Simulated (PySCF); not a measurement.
The calculation's input:

```
{"job": {"kind": "epr", "basis": "pcH-1"}, "charge": 0, "multiplicity": 2}
C      2.670863     0.127633     0.239922
C      1.604954    -0.846401     0.557291
Si     0.254297    -1.337286    -0.596598
C     -1.270421    -0.171401    -0.479542
Si    -2.110004    -0.225306     1.223950
Si    -0.882009     1.602886    -1.035211
H      2.607529     1.000736     0.897840
H      2.609951     0.467012    -0.790938
H      3.659961    -0.309069     0.410284
H      1.636717    -1.245102     1.561542
H     -0.184718    -2.706481    -0.284956
H      0.748290    -1.291241    -1.982823
H     -1.993354    -0.572238    -1.197668
H     -2.489548    -1.601285     1.560930
H     -1.203448     0.284794     2.255832
H     -3.324591     0.598205     1.216591
H     -0.264827     1.595300    -2.366621
H      0.036248     2.244750    -0.090490
H     -2.115693     2.393743    -1.106797
```

Run with:

```sh
OMP_NUM_THREADS=1 python probes_run.py task.json out
```

Geometry: GFN2-xTB.

All numbers below come from PySCF, UKS B3LYP, pcH-1 on C H Si, non-relativistic, mean-field spin-orbit, GIAO.

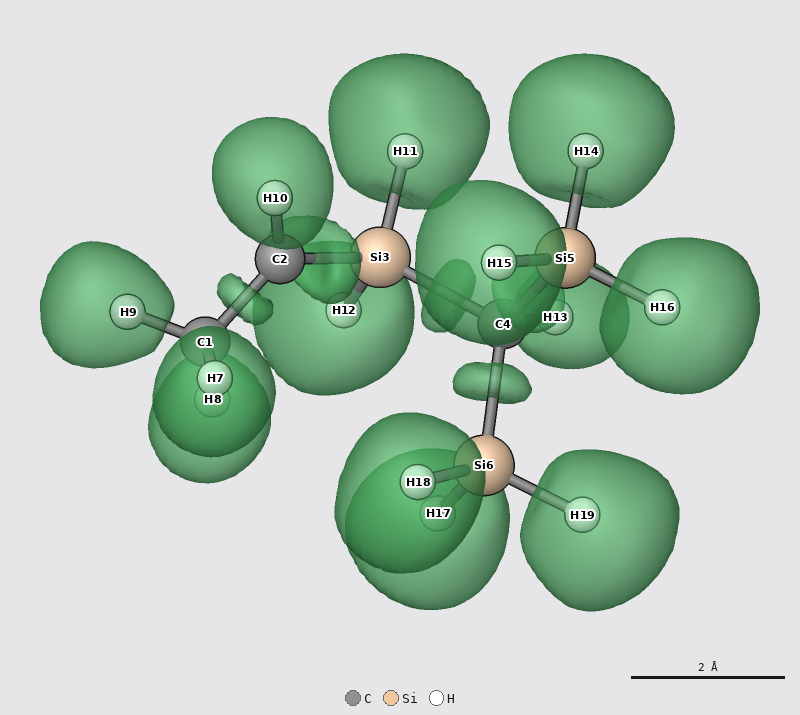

C₃H₁₃Si₃ (SMILES C[CH][SiH2]C([SiH3])[SiH3]) (doublet). Isosurface of the electron localisation function at 0.85 (green), seen at a tilt. Core shells and regions of very low density are left out.

Question: Describe the localisation domains.

Answer: The surface consists of one region between bonded C–C atoms (shared pairs), four regions between bonded C–Si atoms (shared pairs) and 13 regions around hydrogen nuclei.

Values along some short contacts:
C–C (1.48 Å): the ELF peaks at about 0.95 between the atoms: a shared electron pair. C–Si (1.84 Å): the ELF peaks at about 0.95 between the atoms (localised, covalent bonding).

The PySCF run behind this (19 atoms in its input) needed 2.2 min of wall time on one thread of Arm Neoverse V1, with a peak memory of 1 GiB. The host was shared, so the time is rough.
